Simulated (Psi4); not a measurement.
# NBrO (nitrosyl bromide) at B3LYP-D4/6-31G (density fitting with def2-universal-jkfit, force field UFF)

Wanted: a structure relaxation of NBrO (nitrosyl bromide). 

The calculation is run with Psi4 1.11.

## (1) The molecule

NBrO: 3 atoms, total charge 0, spin state singlet. As SMILES, `O=NBr`. The shape is built from the SMILES string. The run starts from this shape.

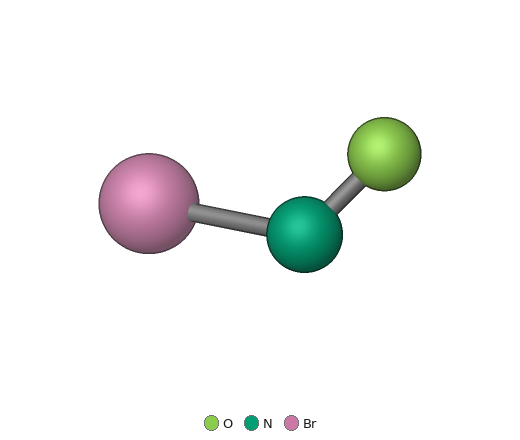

Viewed from a chosen angle; oxygen green, nitrogen teal, bromine pink.

## (2) A geometry optimisation at B3LYP-D4/6-31G (density fitting with def2-universal-jkfit, force field UFF)

The input, brno.py:

```python
import psi4
from rdkit import Chem
from rdkit.Chem import AllChem

psi4.set_memory(1600000000)
psi4.set_num_threads(1)
psi4.core.set_output_file('run.log', False)

rd = Chem.AddHs(Chem.MolFromSmiles('O=NBr'))
AllChem.EmbedMolecule(rd, randomSeed=676)
AllChem.UFFOptimizeMolecule(rd, maxIters=2000)
atoms = '\n'.join(Chem.MolToXYZBlock(rd).splitlines()[2:])
geom = psi4.geometry('0 1\n' + atoms + '\nsymmetry c1')

psi4.set_options({
    'basis': '6-31G',
    'geom_maxiter': 60,
    'df_basis_scf': 'def2-universal-jkfit',
})

e = psi4.optimize('b3lyp-d4')
print('E =', round(e, 9))
print(geom.to_string(dtype='xyz', units='Angstrom'))
for k, v in sorted(psi4.core.scalar_variables().items()):
    print(f'{k:45s} {v:18.10f}')
```

Command:

```
$ python brno.py
```

run.log:

```text
[...]
  Running in c1 symmetry.
[...]
  Nuclear repulsion =  149.289010643633105
[...]
  Multiplicity = 1
[...]
  Nalpha       = 25
  Nbeta        = 25
[...]
    Number of basis functions: 47
[...]
   @DF-RKS iter   1: -2703.32549578513954   -1.35417e+00   3.34565e-02 DIIS/ADIIS
[...]
   @DF-RKS iter   7: -2703.65721599030712   -4.54747e-13   3.93733e-09 DIIS
[...]
    Orbital Energies [Eh]
    ---------------------
    Doubly Occupied:
       1A   -482.809451     2A    -62.464911     3A    -56.286154
       4A    -56.283233     5A    -56.282395     6A    -19.336503
       7A    -14.578169     8A     -8.666699     9A     -6.496596
      10A     -6.486676    11A     -6.483895    12A     -2.586065
      13A     -2.583377    14A     -2.581296    15A     -2.573426
      16A     -2.573299    17A     -1.324853    18A     -0.791091
      19A     -0.704748    20A     -0.561797    21A     -0.558437
      22A     -0.529395    23A     -0.304962    24A     -0.304529
      25A     -0.294885
[...]
  @DF-RKS Final Energy: -2703.65721599030712
   => Energetics <=
    Nuclear Repulsion Energy =            136.1240915179933211
    One-Electron Energy =               -4030.2506741012985003
    Two-Electron Energy =                1276.3014111756890543
    DFT Exchange-Correlation Energy =     -85.8291848540366402
    Empirical Dispersion Energy =          -0.0028597286543140
    VV10 Nonlocal Energy =                  0.0000000000000000
    Total Energy =                      -2703.6572159903066677
[...]
 Multipole Moments:
 ------------------------------------------------------------------------------------
     Multipole            Electronic (a.u.)      Nuclear  (a.u.)        Total (a.u.)
 ------------------------------------------------------------------------------------
 L = 1.  Multiply by 2.5417464519 to convert [e a0] to [Debye]
 Dipole X            :          5.2155495           -5.8061009           -0.5905515
 Dipole Y            :         -0.5220459            0.6224952            0.1004493
 Dipole Z            :          0.0000000            0.0000000            0.0000000
 Magnitude           :                                                    0.5990335
[...]
  -Total Gradient:
     Atom            X                  Y                   Z
    ------   -----------------  -----------------  -----------------
       1       -0.000014960174     0.000036778763    -0.000000000000
       2        0.000017115520    -0.000011779090     0.000000000000
       3       -0.000061807273     0.000020781340     0.000000000001
[...]
    Final optimized geometry and variables:
    Molecular point group: c1
    Full point group: Cs
    Geometry (in Angstrom), charge = 0, multiplicity = 1:
    O           -2.195106612064    -0.193498832855     0.000000000000
    N           -1.371433971376     0.639216311876     0.000000000000
    BR           0.688240982843    -0.074203235745     0.000000000000
[...]
```

The script printed:

```text
Some dependencies such as QCElemental have not yet finished migration to pydantic v2. If issues are encountered please downgrade pydantic or upgrade QCElemental as appropriate
	Change in internal coordinate of 5.31e-01 exceeds limit of 5.00e-01.
	Skipping Hessian update for step 1.
	Change in internal coordinate of 5.67e-01 exceeds limit of 5.00e-01.
	Skipping Hessian update for step 1.
Optimizer: Optimization complete!
E = -2703.65721599
3
0 1 BrNO
O                    -2.195106612064    -0.193498832855     0.000000000000
N                    -1.371433971376     0.639216311876     0.000000000000
Br                    0.688240982843    -0.074203235745     0.000000000000

B3LYP-D4(BJ,EEQ)ATM DISPERSION CORRECTION ENERGY      -0.0028597287
CURRENT ENERGY                                  -2703.6572159903
CURRENT REFERENCE ENERGY                        -2703.6572159903
DD SOLVATION ENERGY                                 0.0000000000
DFT FUNCTIONAL TOTAL ENERGY                     -2703.6543562617
DFT TOTAL ENERGY                                -2703.6572159903
DFT VV10 ENERGY                                     0.0000000000
DFT XC ENERGY                                     -85.8291848540
DISPERSION CORRECTION ENERGY                       -0.0028597287
GRID ELECTRONS ALPHA                               24.9999994653
GRID ELECTRONS BETA                                24.9999994653
GRID ELECTRONS TOTAL                               49.9999989305
NUCLEAR REPULSION ENERGY                          136.1240915180
ONE-ELECTRON ENERGY                             -4030.2506741013
OPTIMIZATION ITERATIONS                             7.0000000000
PCM POLARIZATION ENERGY                             0.0000000000
PE ENERGY                                           0.0000000000
SCF ITERATION ENERGY                            -2703.6572159903
SCF ITERATIONS                                      7.0000000000
SCF TOTAL ENERGY                                -2703.6572159903
TWO-ELECTRON ENERGY                              1276.3014111757
XC GRID RADIAL POINTS                              75.0000000000
XC GRID SPHERICAL POINTS                          302.0000000000
XC GRID TOTAL POINTS                            64057.0000000000
```

It took 15 s on 1 thread of Intel Xeon Platinum 8488C (Sapphire Rapids), shared host; peak memory 0.37 GiB.

Step by step:

```csv
step,energy from the first frame kept (eV),largest force (eV/Å)
0,0.0000,4.0785
1,-0.4275,2.0249
2,-0.4982,0.8462
3,-0.5119,0.2229
4,-0.5140,0.0629
5,-0.5141,0.0180
6,-0.5141,0.0034
```

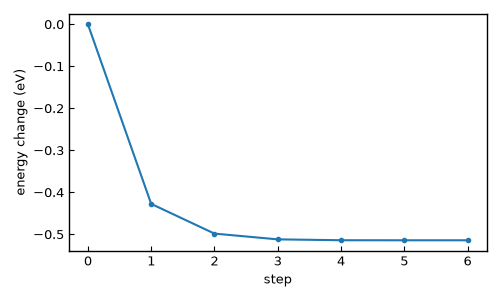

Energy along the run.

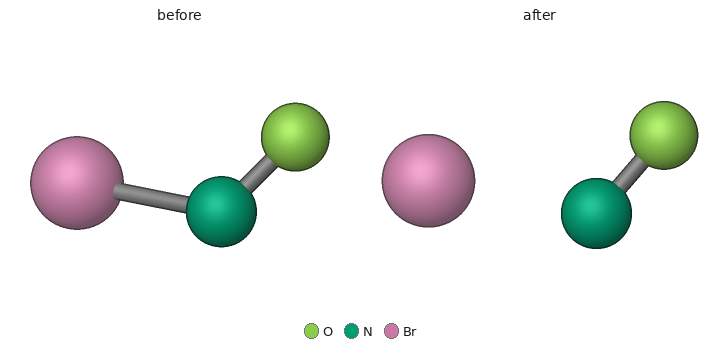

Before and after, at one scale.

After the run. Bond lengths: O1–N2 1.171 Å, N2–Br3 2.180 Å. Angles: O1–N2–Br3 115.6°.

## (3) Outcome

At B3LYP-D4/6-31G (density fitting with def2-universal-jkfit, force field UFF):

```
               quantity           value
total energy at the end  -2703.65722 Eh
          dipole moment          1.52 D
            HOMO energy        -8.02 eV
            LUMO energy        -4.55 eV
          HOMO–LUMO gap         3.47 eV
      dispersion energy    -7.51 kJ/mol
```

In words: At the final geometry: Bond lengths: O1–N2 1.171 Å, N2–Br3 2.180 Å. Angles: O1–N2–Br3 115.6°. The optimisation took 7 steps and changed the energy by -0.514 eV.
